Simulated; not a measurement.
# 1T-PtSe₂, 1 layers from above and from the side

1T-PtSe₂, 1 layers; a = 3.750 Å in the plane. The picture shows the structure after relaxing the atoms with PBE with D3(BJ) dispersion.

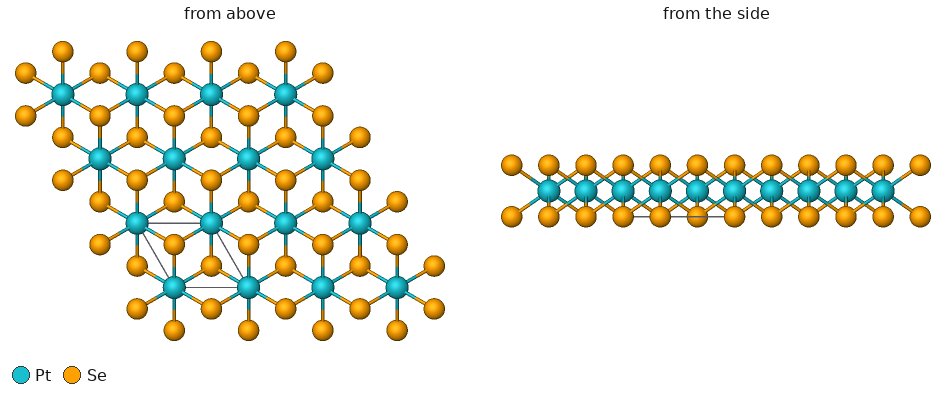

From bottom to top the planes hold Se, Pt, Se, and the layer measures 2.60 Å from the lowest to the highest nuclei. Each Pt has six Se neighbours, 2.53 Å away, at the corners of a distorted octahedron. Seen from above, the upper and lower neighbours of Pt show at different places, turned by about 60°, which tells the octahedron from a prism.

Measured cost: 15 s on 2 threads of Arm Neoverse V2, shared host (relaxation of atoms, PBE-D3(BJ), PtSe2, 3 atoms, k-mesh 12×12×1, cutoff 420 eV).
